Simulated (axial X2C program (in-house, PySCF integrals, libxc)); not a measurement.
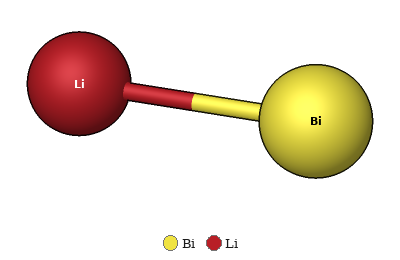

*The molecule at the reference distance of 2.704 Å.*

## BiLi⁻: relativistic diatomic calculation

BiLi⁻, single determinant with Ω = 3/2. Level asked for: PBE0, two-component X2C with atomic mean-field Coulomb and Gaunt terms, Bi dyall-acv3z, Li dyall-av3z (cores contracted) (axial X2C program (in-house, PySCF integrals, libxc)).

## Input file
```
{"zs": [83, 3], "q": -1, "bas": ["dyall-acv3z", "dyall-av3z"], "levels": ["PBE0", "HF", "PBE50"], "cc": true, "r0": 2.84, "thr": -1.0, "nmax": 90, "npts": 10, "nst": 2, "ntry": 6}
```

The line is the task of a batch: nuclear charges, charge, bases, the levels to run, a first guess of the distance and further settings. This report covers PBE0 with spin-orbit coupling. The log is that of the reference distance 2.704 Å, started from orbitals converged before.

The run was one of a batch that the task file lists, launched with:
```bash
python <driver script> task.json out
```

## Log
```
two-component X2C + atomic mean field  PBE0
basis functions 222  fitting functions 1120  grid points 5086
iter        total energy     max residual
   1     -21550.510214335     3.56e-05
   2     -21550.510214336     4.98e-06
converged
one-electron -29548.53658054  Coulomb 8375.98408352  exact exchange -99.86341857  xc functional -305.73432460  nuclear repulsion 48.72970618  atomic mean-field constant -21.08968033
```

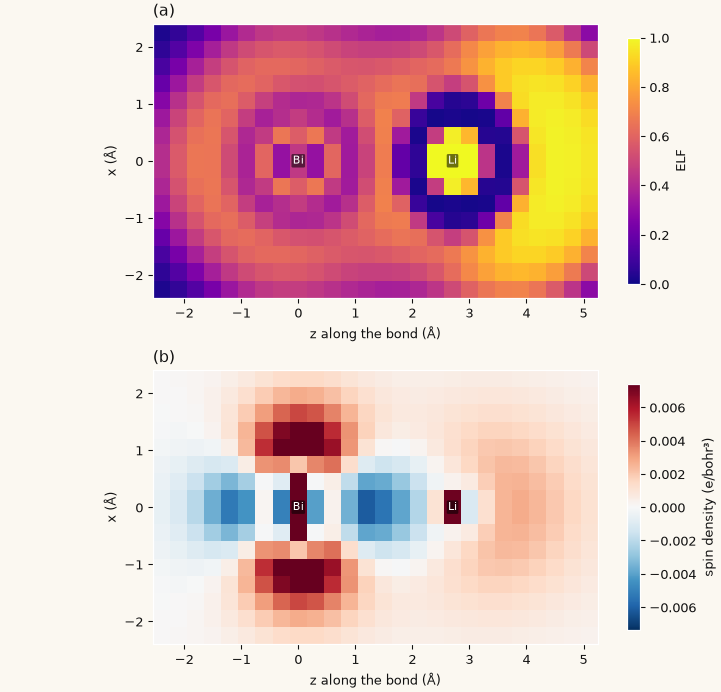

*(a) electron localisation function; (b) spin density, in a plane that holds the axis, at 2.70 Å, on points 0.3 Å apart (one half computed, the other mirrored); the structure near the nuclei is finer than these points.*

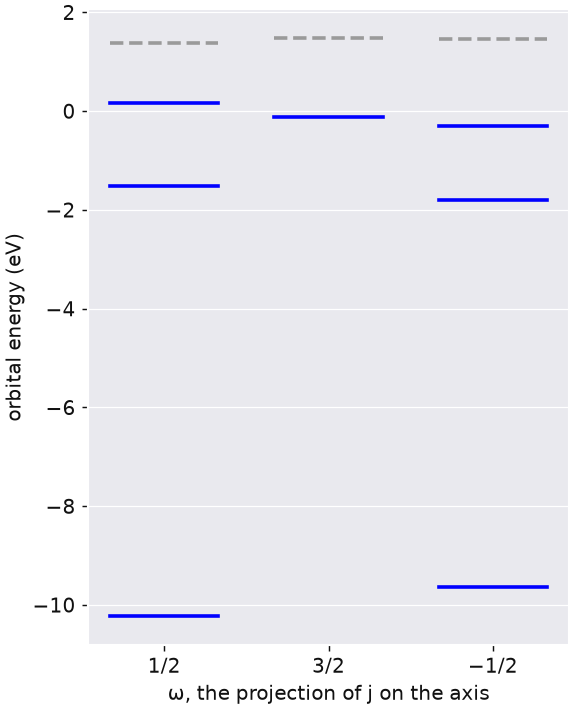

*Orbital energies near the frontier at 2.70 Å, filled (solid) and empty (dashed).*

The highest filled spinor (1/2; 42 % Li s, 36 % Bi p) lies at 0.16 eV, the lowest empty one (1/2; 78 % Li p, 14 % Li s) at 1.38 eV. A filled level above zero is held only by the finite basis .

## Outcome

- outcome: not converged in a step after the SCF shown
- hardware: 1 thread of AMD EPYC (Zen 3), 24 GiB of memory available, shared host
- wall time: 16 s
- peak memory: 0.56 GiB

## Diagnosis

The SCF whose log is shown converged, but a later step did not. The run therefore gave no full result.
